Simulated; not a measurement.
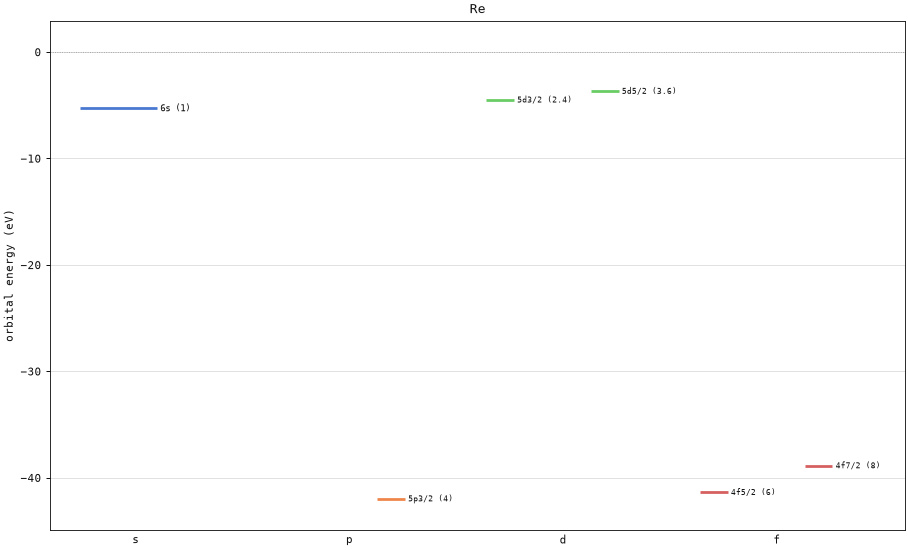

Figure 1. The outer levels are drawn by angular momentum (occupations in brackets, the lower j at the left of each column). The highest occupied level is 5d5/2 at −3.70 eV. The highest 5 occupied levels, from the top down, are 5d5/2 (−3.70 eV), 5d3/2 (−4.52 eV), 6s (−5.31 eV), 4f7/2 (−38.9 eV), 4f5/2 (−41.4 eV). Spin-orbit splittings: 5d 0.813 eV, 4f 2.51 eV.

**Atomic calculation for Re**

- system: atomic rhenium (Re) in the configuration [Xe] 4f14 5d6 6s1 (open shells shared over both j by 2j + 1).
- method: Dirac Kohn-Sham, PBE, spin-unpolarised, spherical densities, finite nucleus (the in-house radial solver)

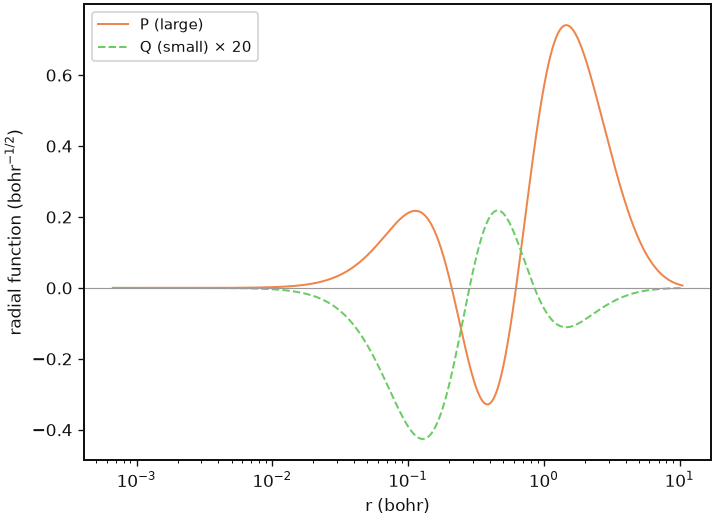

Figure 2. The large and small radial components of one occupied spinor. It is 5d5/2. The spinor has κ = −3: the large component has l = 2 and 2 radial nodes (r = 0.210 and 0.623 bohr), the small one has l = 3. The small component carries 0.012 % of the norm; ⟨r⟩ = 2.08 bohr and the eigenvalue is −3.70 eV. The nodes of P give n − l − 1 and its extent picks the shell; Q has as many nodes as P for κ < 0 and one more for κ > 0.

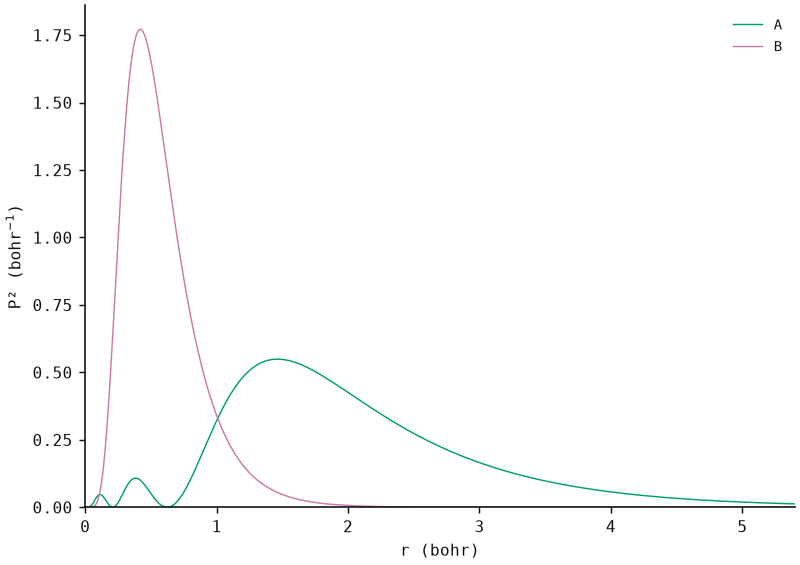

Figure 3. The radial probability densities P² (large components) of 4f7/2 and 5d5/2. A is 5d5/2; B is 4f7/2. 4f7/2: outer maximum at 0.419 bohr, ⟨r⟩ = 0.585 bohr, 0 nodes, eigenvalue −38.9 eV; 5d5/2: outer maximum at 1.46 bohr, ⟨r⟩ = 2.08 bohr, 2 nodes, eigenvalue −3.70 eV.

Input and output of the run follow.

## The input
```
Z 75
configuration [Xe] 4f14 5d6 6s1
relativity Dirac
functional pbe,pbe
spin unpolarised
j_filling average
nucleus finite rms 5.3698 fm
c 137.035999084
```

Energies in input and log are in hartree, lengths in bohr (the nuclear radius in fm).

## The program's output
```
1s1/2   1   2.0000       -2628.68163154
2s1/2   1   2.0000        -455.39766817
2p1/2   1   2.0000        -435.84092116
2p3/2   1   4.0000        -382.93587495
3s1/2   1   2.0000        -105.36376933
3p1/2   1   2.0000         -96.61197523
3p3/2   1   4.0000         -85.12302854
3d3/2   1   4.0000         -70.39070337
3d5/2   1   6.0000         -67.89672673
4s1/2   1   2.0000         -21.92207133
4p1/2   1   2.0000         -18.26661330
4p3/2   1   4.0000         -15.58644333
4d3/2   1   4.0000          -9.57752526
4d5/2   1   6.0000          -9.08226457
4f5/2   1   6.0000          -1.52121162
4f7/2   1   8.0000          -1.42893538
5s1/2   1   2.0000          -3.04512117
5p1/2   1   2.0000          -1.94322581
5p3/2   1   4.0000          -1.54320070
5d3/2   1   2.4000          -0.16601708
5d5/2   1   3.6000          -0.13613455
6s1/2   1   1.0000          -0.19496516
Etot -16714.92165167518
Ekin 18892.203201061777
Encl -41813.47093062804
Eh 6539.319137027882
Exc -332.97305913679713
err 7.515040761519688e-09
it 15
```

## Slater integrals of the outer shells (hartree)

| integral | value |
| --- | --- |
| F0(5d5/2,5d5/2) | 0.4432 |
| F2(5d5/2,5d5/2) | 0.2179 |
| F4(5d5/2,5d5/2) | 0.1402 |
| F0(5d5/2,5d3/2) | 0.4548 |
| F2(5d5/2,5d3/2) | 0.2241 |
| F4(5d5/2,5d3/2) | 0.1445 |
| G0(5d5/2,5d3/2) | 0.4534 |
| G2(5d5/2,5d3/2) | 0.2239 |
| G4(5d5/2,5d3/2) | 0.1444 |
| F0(5d5/2,6s1/2) | 0.3306 |
| G2(5d5/2,6s1/2) | 0.1004 |
| F0(5d5/2,4f7/2) | 0.5971 |
| F2(5d5/2,4f7/2) | 0.1229 |
| F4(5d5/2,4f7/2) | 0.0556 |
| G1(5d5/2,4f7/2) | 0.0438 |
| G3(5d5/2,4f7/2) | 0.0384 |
| G5(5d5/2,4f7/2) | 0.0300 |
| F0(5d3/2,5d3/2) | 0.4671 |
| F2(5d3/2,5d3/2) | 0.2314 |
| F4(5d3/2,5d3/2) | 0.1495 |

## Key numbers

- outcome: converged
- total energy: −16714.9217 hartree
- kinetic energy: 18892.2032 hartree
- electron–nucleus energy: −41813.4709 hartree
- Hartree energy: 6539.3191 hartree
- exchange–correlation energy: −332.973059 hartree
- radius at density 0.001 e/bohr³: 4.63 bohr
- SCF iterations: 15
- hardware: 1 CPU thread, shared host

Run time: the run behind this took 0.23 s of wall time on one thread (processor not recorded).
